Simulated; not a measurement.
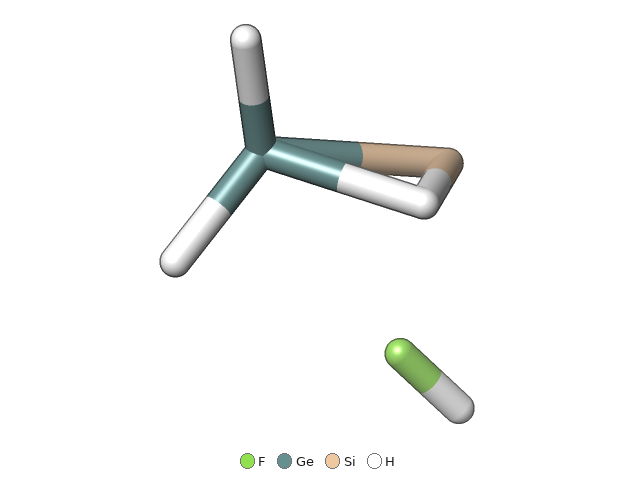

The species has charge +1 and is a spin singlet. Computed geometry: PBE0-D4/def2-TZVP optimisation. No frequency run is at hand to confirm it as a minimum. Method: RKS B3LYP-D4/def2-TZVPP.

What does the calculation give?

The species is FGeH₄Si⁺.
- dispersion correction: −17.9 kJ/mol

Time and hardware: the B3LYP-D4/def2-TZVPP run behind this (7 atoms in its input) took 3 s of wall time on 2 threads of Intel Xeon Platinum 8259CL. The host was shared, so the time is rough. The program was a development build.
